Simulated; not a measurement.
## Simulated STM of honeycomb PAs, 3 layers, AA'

What would an STM show on honeycomb PAs, 3 layers, AA' at several biases?

Main program and level: unnamed code; plane-wave DFT, PBE-D3(BJ), built-in PAW, in the first sound run; inputs show where later runs differ.

## Step 1: Starting point

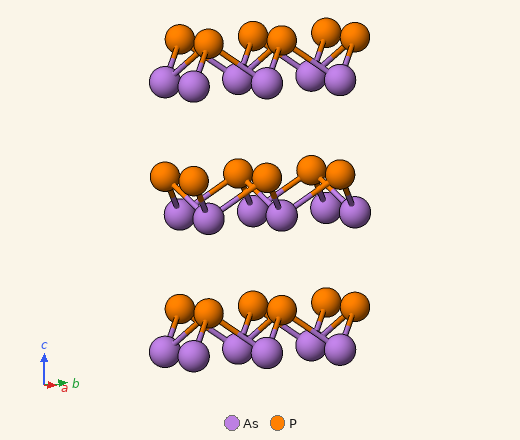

Start, viewed from the side, with the c axis up; arsenic purple, phosphorus orange. 2×3×1 cells are drawn.

The cell holds 6 atoms: 3 As and 3 P. Cell: a = 3.440 Å, b = 3.440 Å, c = 51.360 Å, α = 90.0°, β = 90.0°, γ = 120.0°. Vacuum lies along c.

## Step 2: Relaxation

The starting cell is a guess, so the in-plane lattice and the atoms are relaxed first, with the slab cut off from its images along the normal.

File input.yaml:

```yaml
crystal:
  lattice:
    - [3.44, 0.0, 0.0]
    - [-1.72, 2.979127389, 0.0]
    - [0.0, 0.0, 51.3600000015]
  atoms:
    - { symbol: As, position: [0.6666666667, 0.3333333333, 0.4010903427] }
    - { symbol: P, position: [0.3333333333, 0.6666666667, 0.4267912772] }
    - { symbol: As, position: [0.3333333333, 0.6666666667, 0.4871495327] }
    - { symbol: P, position: [0.6666666667, 0.3333333333, 0.5128504673] }
    - { symbol: As, position: [0.6666666667, 0.3333333333, 0.5732087228] }
    - { symbol: P, position: [0.3333333333, 0.6666666667, 0.5989096573] }
  periodic: [true, true, false]
kpoints:
  mp_grid: { grid: [9, 9, 1] }
hamiltonian:
  xc: pbe
  dispersion: d3bj
scf:
  occupations: { method: fermi_dirac, width: 0.05 }
  convergence: { dr2_threshold: 1.0e-09 }
relax:
  f_tol: 0.015
  max_steps: 90
  cell: {}
output:
  write_potential: true
  write_density: true
  volumetric_format: npy
```

The run is started by

```sh
dft run input.yaml --threads 2 --pin off --max-ram 3072MiB --backend cpu --events-out ev --progress --plain --runs-dir out
```

Numbers of over 12 decimals in the logs are rounded to 6 here.

The log of the run:

```text
Warning: relax.cell: scf.convergence.dr2_threshold = 1e-9 eV is looser than the 1.47628495869e-10 eV advised for a relaxation that steers and ends on the stress (1e-10 eV for each atom of the cell: 6, times the square of relax.cell.stress_2d_tol = 0.05 N/m over 20.2 Å (the atoms' height at the walk's start and 5 Å past either face), 2.480e-2 GPa, over a crystal's default 0.05). What an SCF threshold leaves in a stress goes as its square root, and in the free energy as the threshold itself, and one threshold admits the most on a small cell: [figures from the program's tests cut] Set scf.convergence.dr2_threshold to 1.47628495869e-10 eV or tighter. [rest of the remark cut]
Engine: dft, x86_64-unknown-linux-gnu
Pseudopotentials: kind: paw
Pseudopotential: As, paw, valence charge 15, recommended cutoff 420 eV (normal), As.paw
Pseudopotential: P, paw, valence charge 5, recommended cutoff 420 eV (normal), P.paw
Functional definition: PBE
  parameter kappa = 0.804
  parameter beta = 0.066725
  exchange = pbe_x(kappa = kappa, mu = beta*pi^2/3)
  correlation = pbe_c(beta = beta)
Crystal: 6 atoms, lattice volume = 526.347 Å³
Basis set: ecut = 420 eV, 10239 PW (Γ), exchange–correlation on 48×48×720 points (8 copies of the dense FFT grid, shifted against one another)
Bands: 36, of which v1, the nominal top of the filled ones, is band 30 counted from 1 (29 counted from 0)
Symmetry: 6 space group operations
Space group: P3m1 (ITA 156), of the structure as read, at distance tolerance 8.1e-5 Å
k-points: 12 of 81 (time reversal used)
Non-local potential: As, projectors of the file, l = 0: 2, l = 1: 2, l = 2: 3, l = 3: 1
Non-local potential: P, projectors of the file, l = 0: 2, l = 1: 2, l = 2: 2
PAW form: soft (Blöchl's): semilocal exchange-correlation on the pseudo side does not see the compensation charge
PAW one-centre angular grid: As, 590 points (default); XC on 64 Gauss nodes
PAW one-centre angular grid: P, 110 points (default); XC on 64 Gauss nodes
Initial density: superposition of atomic densities (neutral atoms: chi_scale 0, normalization atom), corrected by the library's trained network
Initial wavefunctions: pseudopotential atomic-orbital guess
Functional: x = pbe(κ = 0.804, μ = 0.219515), c = pbe(β = 0.066725)
SCF iter   1: F=—  HF=-16836.328984 eV  |F-HF|=—  |Δ(HF+E_count)|=         —  Δρ=1.30e-3  dr2=1.06e-1  ethr=1.77e-3  ⟨swp⟩=13.2  Hψ=2534  notcnv=0
preconditioner: auto → LDOS  [metal: Δε(μ)=0.016 eV  Ē_g=8.471 eV  σ=0.050 eV  W_gap=0.08  n_scr=30 (ndim 8)  ℏωp=8.9 eV  f_vac=0.726  D(μ)=2.24/eV (n_scr^D=14)  β→1.0]
SCF iter   2: F=—  HF=-16836.322716 eV  |F-HF|=—  |Δ(HF+E_count)|=   6.27e-3  Δρ=6.66e-4  dr2=2.59e-2  ethr=1.76e-4  ⟨swp⟩=3.5  Hψ=908  notcnv=0  defer=4
SCF iter   3: F=—  HF=-16836.321811 eV  |F-HF|=—  |Δ(HF+E_count)|=   9.05e-4  Δρ=3.46e-4  dr2=8.50e-3  ethr=4.31e-5  ⟨swp⟩=2.2  Hψ=619  notcnv=0  defer=4
SCF iter   4: F=—  HF=-16836.321000 eV  |F-HF|=—  |Δ(HF+E_count)|=   8.11e-4  Δρ=1.18e-4  dr2=1.38e-3  ethr=1.42e-5  ⟨swp⟩=2.2  Hψ=526  notcnv=0  defer=4
SCF iter   5: F=—  HF=-16836.320972 eV  |F-HF|=—  |Δ(HF+E_count)|=   2.75e-5  Δρ=6.10e-5  dr2=9.70e-5  ethr=2.31e-6  ⟨swp⟩=2.8  Hψ=685  notcnv=0  defer=4
SCF iter   6: F=—  HF=-16836.320954 eV  |F-HF|=—  |Δ(HF+E_count)|=   1.80e-5  Δρ=2.93e-5  dr2=2.65e-5  ethr=1.62e-7  ⟨swp⟩=2.9  Hψ=801  notcnv=0  defer=4
SCF iter   7: F=—  HF=-16836.320951 eV  |F-HF|=—  |Δ(HF+E_count)|=   3.59e-6  Δρ=1.24e-5  dr2=4.57e-6  ethr=4.41e-8  ⟨swp⟩=2.6  Hψ=623  notcnv=0  defer=4
SCF iter   8: F=—  HF=-16836.320904 eV  |F-HF|=—  |Δ(HF+E_count)|=   4.66e-5  Δρ=5.40e-6  dr2=1.52e-6  ethr=7.62e-9  ⟨swp⟩=2.9  Hψ=822  notcnv=0  defer=4
SCF iter   9: F=—  HF=-16836.320904 eV  |F-HF|=—  |Δ(HF+E_count)|=   1.59e-7  Δρ=2.12e-6  dr2=1.95e-7  ethr=2.54e-9  ⟨swp⟩=2.2  Hψ=502  notcnv=0  defer=4
SCF iter  10: F=—  HF=-16836.320904 eV  |F-HF|=—  |Δ(HF+E_count)|=  1.75e-10  Δρ=8.48e-7  dr2=1.55e-8  ethr=3.25e-10  ⟨swp⟩=2.8  Hψ=595  notcnv=0  defer=4
SCF iter  11: F=-16836.320904 eV  HF=-16836.320904 eV  |F-HF|=9.00e-9  |Δ(HF+E_count)|=   1.64e-8  Δρ=2.31e-7  dr2=5.61e-10  ethr=1.67e-12  ⟨swp⟩=10.2  Hψ=3719  notcnv=0
SCF 1 converged in 11 iterations: F = -16836.320904 eV  dr2 = 5.61e-10
  greatest PAW one-centre occupation: 0.999 electrons in one spin orbital (limit 2), on the As atom at site 0 (counted from 0), in its partial waves of l = 2
relax step   1: F+E_penalty+E_count = -16836.32090405 eV  Δ(F+E_penalty+E_count) = +0.000e0 eV  max|allowed force component| = 4.208e-1 eV/Å  Δτ_max = 0.0000 Å  P = +0.392 N/m  Ω = 526.347 Å³  fix = [c, alpha, beta]  reactions: c +0.000 N/m  (11 SCF iters, accepted)
Crystal: 6 atoms, lattice volume = 532.314 Å³
Basis set: ecut = 420 eV, 10341 PW (Γ), exchange–correlation on 48×48×720 points (8 copies of the dense FFT grid, shifted against one another)
Initial density: handed on by an earlier stage of this run
Initial wavefunctions: those handed on with the density
iter 1 solved again at ethr=2.23e-4 eV; its pass at ethr=3.10e-3 eV (dr2=1.34e-1 eV) is discarded
SCF iter   1: F=—  HF=-16836.463816 eV  |F-HF|=—  |Δ(HF+E_count)|=         —  Δρ=5.95e-3  dr2=1.32e-1  ethr=2.23e-4  ⟨swp⟩=3.4  Hψ=2949  notcnv=0
preconditioner: auto → LDOS  [insulator: Δε(μ)=0.224 eV  Ē_g=8.507 eV  σ=0.050 eV  W_gap=0.80  n_scr=30 (ndim 8)  ℏωp=8.8 eV  f_vac=0.716  D(μ)=0.69/eV (n_scr^D=6)  ε∞_Penn≈2.1  β→1.0]
SCF iter   2: F=—  HF=-16836.473240 eV  |F-HF|=—  |Δ(HF+E_count)|=   9.42e-3  Δρ=1.69e-3  dr2=7.92e-2  ethr=2.20e-4  ⟨swp⟩=5.0  Hψ=848  notcnv=0  defer=1
SCF iter   3: F=—  HF=-16836.461106 eV  |F-HF|=—  |Δ(HF+E_count)|=   1.21e-2  Δρ=7.72e-4  dr2=1.87e-2  ethr=1.32e-4  ⟨swp⟩=3.5  Hψ=764  notcnv=0  defer=2
SCF iter   4: F=—  HF=-16836.459327 eV  |F-HF|=—  |Δ(HF+E_count)|=   1.78e-3  Δρ=2.48e-4  dr2=2.65e-3  ethr=3.12e-5  ⟨swp⟩=2.3  Hψ=601  notcnv=0  defer=1
SCF iter   5: F=—  HF=-16836.459108 eV  |F-HF|=—  |Δ(HF+E_count)|=   2.19e-4  Δρ=6.95e-5  dr2=5.45e-4  ethr=4.42e-6  ⟨swp⟩=2.0  Hψ=572  notcnv=0  defer=1
SCF iter   6: F=—  HF=-16836.459074 eV  |F-HF|=—  |Δ(HF+E_count)|=   3.41e-5  Δρ=1.90e-5  dr2=4.48e-5  ethr=9.08e-7  ⟨swp⟩=2.1  Hψ=552  notcnv=0  defer=1
SCF iter   7: F=—  HF=-16836.459061 eV  |F-HF|=—  |Δ(HF+E_count)|=   1.32e-5  Δρ=6.28e-6  dr2=1.02e-6  ethr=7.46e-8  ⟨swp⟩=2.6  Hψ=592  notcnv=0  defer=1
SCF iter   8: F=—  HF=-16836.459014 eV  |F-HF|=—  |Δ(HF+E_count)|=   4.76e-5  Δρ=2.75e-6  dr2=2.81e-7  ethr=1.70e-9  ⟨swp⟩=3.0  Hψ=816  notcnv=0  defer=1
[...]
SCF iter  10: F=—  HF=-16836.555340 eV  |F-HF|=—  |Δ(HF+E_count)|=   4.71e-5  Δρ=1.34e-6  dr2=2.96e-8  ethr=8.09e-10  ⟨swp⟩=2.7  Hψ=668  notcnv=0
SCF iter  11: F=—  HF=-16836.555340 eV  |F-HF|=—  |Δ(HF+E_count)|=   9.05e-9  Δρ=3.34e-7  dr2=2.15e-9  ethr=4.93e-11  ⟨swp⟩=2.8  Hψ=692  notcnv=0
SCF iter  12: F=—  HF=-16836.555340 eV  |F-HF|=—  |Δ(HF+E_count)|=   1.48e-9  Δρ=1.57e-7  dr2=1.12e-9  ethr=1.67e-12  ⟨swp⟩=11.2  Hψ=3050  notcnv=0
SCF iter  13: F=-16836.555340 eV  HF=-16836.555340 eV  |F-HF|=2.91e-11  |Δ(HF+E_count)|=  9.82e-11  Δρ=5.39e-8  dr2=6.71e-11  ethr=1.67e-12  ⟨swp⟩=9.7  Hψ=2554  notcnv=0
SCF 3 converged in 13 iterations: F = -16836.555340 eV  dr2 = 6.71e-11
relax step   3: F+E_penalty+E_count = -16836.55534010 eV  Δ(F+E_penalty+E_count) = -9.633e-2 eV  max|allowed force component| = 3.160e-1 eV/Å  Δτ_max = 0.1938 Å  P = -0.789 N/m  Ω = 528.881 Å³  energy of the carried Pulay correction = -7.944e-5 eV  fix = [c, alpha, beta]  reactions: c -0.000 N/m  (13 SCF iters, accepted)
[...]
relax step   4: F+E_penalty+E_count = -16836.61448099 eV  Δ(F+E_penalty+E_count) = -5.914e-2 eV  max|allowed force component| = 5.198e-2 eV/Å  Δτ_max = 0.2000 Å  P = -0.171 N/m  Ω = 522.163 Å³  energy of the carried Pulay correction = +1.321e-4 eV  fix = [c, alpha, beta]  reactions: c -0.000 N/m  (12 SCF iters, accepted)
[...]
relax step   5: F+E_penalty+E_count = -16836.62959148 eV  Δ(F+E_penalty+E_count) = -1.511e-2 eV  max|allowed force component| = 1.409e-2 eV/Å  Δτ_max = 0.1729 Å  P = +0.028 N/m  Ω = 520.343 Å³  energy of the carried Pulay correction = +1.898e-4 eV  fix = [c, alpha, beta]  reactions: c +0.000 N/m  (11 SCF iters, accepted)
[...]
relax step   6: F+E_penalty+E_count = -16836.63030358 eV  Δ(F+E_penalty+E_count) = -7.121e-4 eV  max|allowed force component| = 5.569e-3 eV/Å  Δτ_max = 0.0388 Å  P = +0.047 N/m  Ω = 520.216 Å³  energy of the carried Pulay correction = +1.939e-4 eV  fix = [c, alpha, beta]  reactions: c +0.000 N/m  (11 SCF iters, accepted)
[...]
relax step   7: F+E_penalty+E_count = -16836.63037224 eV  Δ(F+E_penalty+E_count) = -6.865e-5 eV  max|allowed force component| = 3.763e-3 eV/Å  Δτ_max = 0.0156 Å  P = +0.036 N/m  Ω = 520.277 Å³  energy of the carried Pulay correction = +1.919e-4 eV  fix = [c, alpha, beta]  reactions: c +0.000 N/m  (8 SCF iters, accepted)
Initial wavefunctions: pseudopotential atomic-orbital guess (no wavefunctions were taken with the density)
iter 1 solved again at ethr=8.11e-7 eV; its pass at ethr=3.10e-3 eV (dr2=4.87e-4 eV) is discarded
SCF iter   1: F=—  HF=-16836.630240 eV  |F-HF|=—  |Δ(HF+E_count)|=         —  Δρ=4.65e-6  dr2=4.61e-8  ethr=8.11e-7  ⟨swp⟩=5.7  Hψ=4087  notcnv=0
eigensolver tolerance schedule: the retry pair's looser diagonalisation over-reported the residual by 10549.56 of it (diagonalisation noise at an unbounded share of the residual, at the tolerance the schedule requests for it); recorded, not acted on — ethr = c·dr2/N_el stays at c = 1.0e-1
SCF iter   2: F=—  HF=-16836.630191 eV  |F-HF|=—  |Δ(HF+E_count)|=   4.92e-5  Δρ=2.10e-6  dr2=1.63e-8  ethr=7.69e-11  ⟨swp⟩=4.8  Hψ=1477  notcnv=0
SCF iter   3: F=—  HF=-16836.630191 eV  |F-HF|=—  |Δ(HF+E_count)|=   8.47e-9  Δρ=1.16e-6  dr2=2.24e-8  ethr=2.71e-11  ⟨swp⟩=2.7  Hψ=827  notcnv=0
SCF iter   4: F=—  HF=-16836.630191 eV  |F-HF|=—  |Δ(HF+E_count)|=   1.28e-9  Δρ=5.98e-7  dr2=1.09e-8  ethr=2.71e-11  ⟨swp⟩=2.9  Hψ=637  notcnv=0
SCF iter   5: F=-16836.630191 eV  HF=-16836.630191 eV  |F-HF|=1.64e-10  |Δ(HF+E_count)|=   1.45e-9  Δρ=2.61e-7  dr2=4.04e-10  ethr=1.67e-12  ⟨swp⟩=13.9  Hψ=3781  notcnv=0
SCF 8 converged in 5 iterations: F = -16836.630191 eV  dr2 = 4.04e-10
relax step   8: F+E_penalty+E_count = -16836.63019116 eV  Δ(F+E_penalty+E_count) = +1.811e-4 eV  max|allowed force component| = 3.788e-3 eV/Å  Δτ_max = 0.0000 Å  P = +0.033 N/m  Ω = 520.277 Å³  fix = [c, alpha, beta]  reactions: c +0.000 N/m  stress off target by 3.26e-2 N/m on what of the cell is left free  SCF on the basis re-selected at this cell (its energy is not comparable with the rows above)  (5 SCF iters)
basis re-selected at this cell: Δ(F+E_penalty+E_count) = +1.811e-4 eV, ΔP = -0.003 N/m vs the last step (what re-selecting the basis moved, of the pressure what is left beyond the Pulay correction that the steps carried, after the strain that the cell walked since its last selection, with what the two solves' SCF thresholds leave and, on support functions, any second-order correction that the steps lacked; it is no m [...]
WARN: The output density's exchange-correlation potential varies sharply where the density is thin. Do not read a vacuum level from v_tot or v_xc, or from such a field of the output density. On a cell that repeats whose density bears no net charge and no dipole along the vacuum's axis use v_es (v_loc + v_h of the components); under efield.dipole_correction with no amplitude use v_es + v_field, which holds any externa [...]
SCF converged after 5 iterations
Free energy (F): -16836.630191 eV
Harris-Foulkes:  -16836.630191 eV  (|F-HF|=1.64e-10)
Internal energy: -16836.630080 eV  (E = F + TS)
E sigma→0 (E₀):  -16836.630135 eV
Entropy (-TS):   -0.000111 eV (-0.019 meV/atom)
Fermi energy:    -4.847636 eV
--- Per-component energies (eV) ---
  E_band       = -1551.810715
  E_kinetic    = 514.297114
  E_local      = -260567.596462  (includes V_loc(G=0)·N_el)
  E_nonlocal   = -1909.090496
  E_hartree    = 130075.724673
  E_xc         = -419.408147
  E_vxc        = -416.092194  (∫ρ·V_xc dr)
  E_paw        = -7212.523609  (= ΣΔE_a)
  E_vpaw       = 675.222345  (= ΣTr[D̂ρ^β])
  E_aug_tail   = 0.000035  (compensation charges beyond the density's cutoff)
  E_ewald      = 122683.544595
  E_disp       = -1.577782  (pairwise vdW)
  E_smearing   = -0.000111  (= −TS)
  E_closure    = 0.000000  (closes the sum)
  Σ components = -16836.630191   (vs F -16836.630191, Δ=0.00e0)
--- Forces (eV/Å), atoms counted from 1 ---
  atom   1  As     0.00000000    -0.00000000    -0.00378774
  atom   2  P      0.00000000     0.00000000     0.00370698
  atom   3  As     0.00000000     0.00000000    -0.00149009
  atom   4  P      0.00000000    -0.00000000     0.00084843
  atom   5  As    -0.00000000    -0.00000000    -0.00167398
  atom   6  P      0.00000000     0.00000000     0.00239869
  max |Σ_I F_I| component: 2.29e-6 eV/Å
--- 2D stress c σ (N/m, compression-positive) ---
        0.032571      -0.000000       0.000000
       -0.000000       0.032571       0.000000
        0.000000       0.000000       0.000000
  P = ½ c Tr σ = 0.0326 N/m
--- Band table (eV; the first three rows and the last of 12) ---
  k-point 0: bands = [... 26 lower, -5.7205, -5.3970, -5.2418, -5.2418, -3.3017, -2.7640, -2.4019, -2.4019, ... 2 higher]
  k-point 1: bands = [... 26 lower, -6.1649, -6.1046, -5.6259, -5.3166, -3.1172, -2.6386, -2.1574, -1.9841, ... 2 higher]
  k-point 2: bands = [... 26 lower, -6.7536, -6.3379, -6.0184, -5.2722, -4.0301, -3.5318, -3.0346, -1.3915, ... 2 higher]
  k-point 11: bands = [... 26 lower, -7.7922, -7.5794, -7.1508, -7.0985, -4.2450, -3.7355, -3.1802, -1.4400, ... 2 higher]
  the weakly bound empty levels are not read free of the cell's end (no_gap_told)
--- Relaxed structure (7 steps of the walk, 7 accepted, 1 SCFs on fresh bases) ---
  F+E_penalty+E_count = -16836.63019116 eV   max|allowed force component| = 3.788e-3 eV/Å   (the final SCF, on the basis selected at the relaxed cell)
  cell:  # Å, volume = 520.2771 Å³
    - [3.420106, 0, 0]
    - [-1.710053, 2.961898, 0]
    - [0, 0, 51.3600000015]
  atoms:
    - { symbol: As, position: [0.666667, 0.333333, 0.385899] }
    - { symbol: P, position: [0.333333, 0.666667, 0.411683] }
    - { symbol: As, position: [0.333333, 0.666667, 0.487120] }
    - { symbol: P, position: [0.666667, 0.333333, 0.512912] }
    - { symbol: As, position: [0.666667, 0.333333, 0.588293] }
    - { symbol: P, position: [0.333333, 0.666667, 0.614092] }
```

The job ended after 49 s (2 threads of Intel Xeon 6975P-C (Granite Rapids), shared host; peak memory 0.78 GiB; 95 s of CPU time).

Relaxation path:

```csv
step,energy less that of the first step (eV),largest force component (eV/Å),volume (Å³)
1,0.0000,0.4208,526.35
2,-0.1381,0.3550,532.31
3,-0.2344,0.3160,528.88
4,-0.2936,0.0520,522.16
5,-0.3087,0.0141,520.34
6,-0.3094,0.0056,520.22
7,-0.3095,0.0038,520.28
8*,-0.3093,0.0038,520.28
```

Relaxation steps marked * repeat the geometry before them on a plane-wave basis chosen anew for their cell, so energy and pressure can jump there.

Forces are held to the 6 operations that the run works with; a distortion that breaks them can't arise in this run.

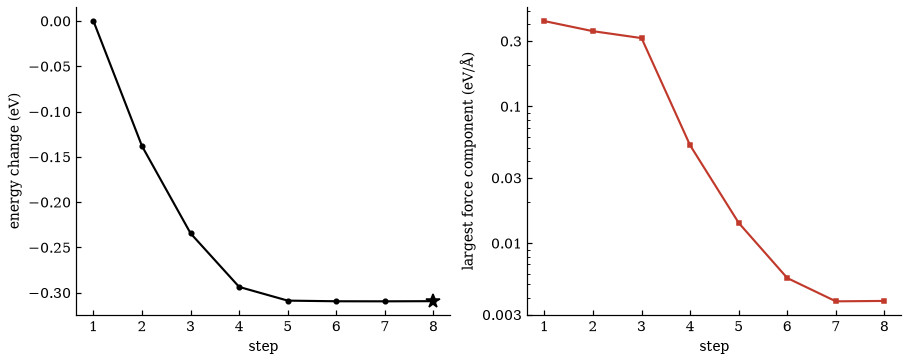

Energy and largest force along the relaxation. Stars mark steps on a basis chosen anew.

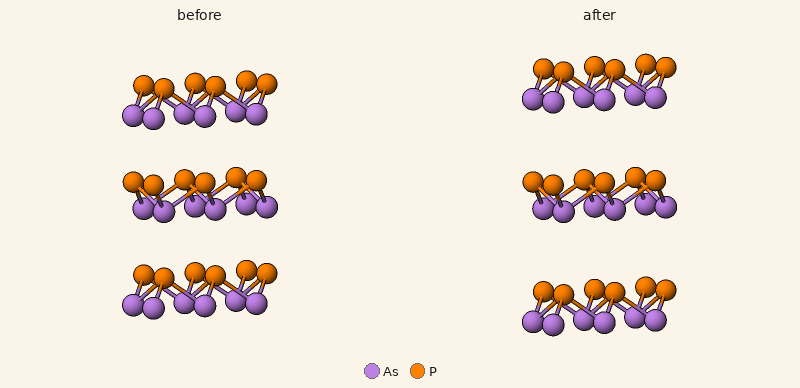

Before and after, at one scale.

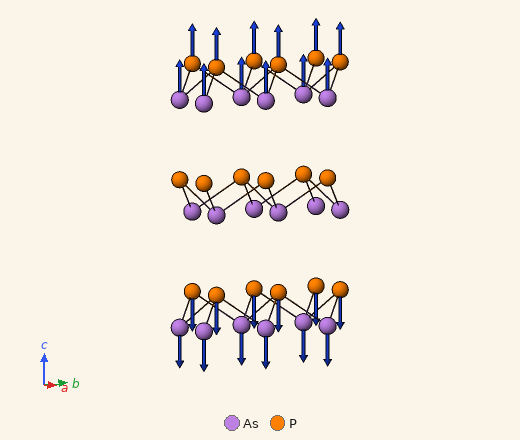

Displacements in the relaxation, exaggerated, measured against the changing cell; the longest in the cell stands for 0.78 Å. 2×3×1 cells are drawn.

```csv
cell as run,before,after,change
a (Å),3.440,3.420,-0.6 %
b (Å),3.440,3.420,-0.6 %
```

The atoms that moved most (Å, along periodic axes as changes of fractional coordinates times the final cell, across vacuum about the mean position):

```csv
atom,dx,dy,dz,length
As1,0.000,0.000,-0.780,0.780
P6,0.000,0.000,0.780,0.780
P2,0.000,0.000,-0.776,0.776
As5,0.000,0.000,0.775,0.775
```

The relaxed structure:

```cif
data_structure
_symmetry_space_group_name_H-M 'P 1'
_symmetry_Int_Tables_number 1
_cell_length_a 3.4201
_cell_length_b 3.4201
_cell_length_c 51.3600
_cell_angle_alpha 90.000
_cell_angle_beta 90.000
_cell_angle_gamma 120.000
_cell_volume 520.28
loop_
_atom_site_label
_atom_site_type_symbol
_atom_site_fract_x
_atom_site_fract_y
_atom_site_fract_z
_atom_site_occupancy
As1 As 0.66667 0.33333 0.38590 1
P2 P 0.33333 0.66667 0.41168 1
As3 As 0.33333 0.66667 0.48712 1
P4 P 0.66667 0.33333 0.51291 1
As5 As 0.66667 0.33333 0.58829 1
P6 P 0.33333 0.66667 0.61409 1
```

Numbers from this step:

| Item | Value |
| --- | --- |
| energy at zero smearing | -16836.6301 eV |

The lattice constant a goes from 3.440 to 3.420 Å.

(Continued in part 2 of 3.)

[Logs are printed without paths, hosts, clocks, repeated set-up lines and the standing remarks that a program may print on its own settings, such as how far it seeks lower states.]

[Hosts, paths, dates, database ids (printed as entryN), source tags and the programs' standing remarks are cut or masked in the printed files.]
